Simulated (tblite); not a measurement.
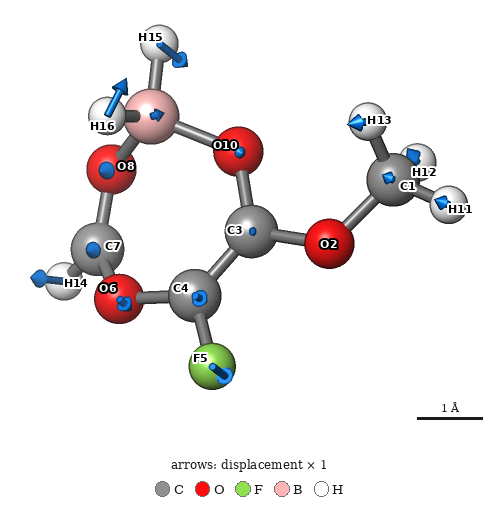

This is a relaxation of C4H6BFO4. The starting structure is drawn; blue arrows show the displacements, at their true length. The two geometries are superimposed by the best rigid fit.

A ball-and-stick model, seen at a tilt.

These are results of GFN2-xTB geometry optimisation, gas phase in tblite 0.8.0, not measurements. 

**What did the optimiser do to the structure, and how much energy did it gain?**

An H atom moves most after the best rigid fit: 0.84 Å. Largest moves by element: H 0.84 Å, F 0.73 Å, O 0.41 Å, C 0.40 Å, B 0.23 Å. Among the contacts that change: C–O 1.407 → 1.292 Å, C–O 1.414 → 1.353 Å, C–C 1.332 → 1.365 Å, C–H 1.118 → 1.087 Å. Bond angles that change, for instance: C–O–B 123.3° → 133.5°, C–O–B 123.4° → 130.9°, F–C–O 116.1° → 108.7°. Groups turn about B–O by about 45°, B–O by about 40°, C–O by about 40°. After 94 geometry steps the energy has fallen by 114.9 kJ/mol.

Timing: the GFN2-xTB geometry optimisation behind this (16 atoms in its input) took 0.49 s (wall time) on one thread of Arm Neoverse V2, with a peak memory of 0.18 GiB. The host was shared with other jobs, which can slow a run.
